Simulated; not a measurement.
# The band structure of HfSeS

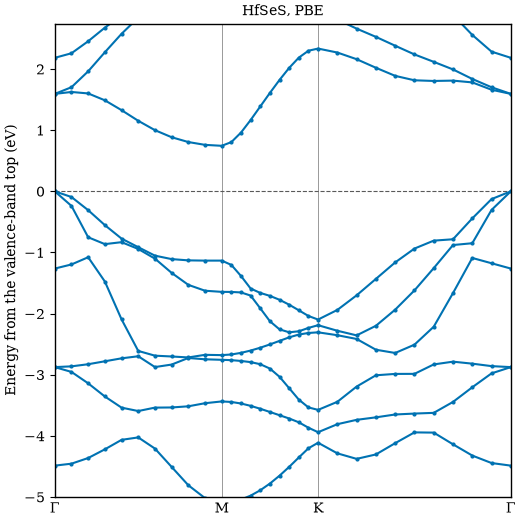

A single layer of HfSeS with a hexagonal cell, 3.0 Å from its lowest to its highest nuclei, a = 3.681 Å in the plane. The bands below were computed with PBE (a plane-wave cutoff of 420 eV and 6 × 6 × 1 k-points). Dots are the computed points. Zero is the top of the valence band.

Along this path the valence-band top lies at Γ and the conduction-band bottom at M. That makes an indirect gap of 0.74 eV. Vertical transitions start at 1.59 eV, at Γ. Spin–orbit coupling is left out.

Cost of the run (SCF and bands, PBE, HfSeS, 3 atoms, k-mesh 6×6×1, cutoff 420 eV): 6.7 s of wall time on 4 threads of Arm Neoverse V1, shared host.
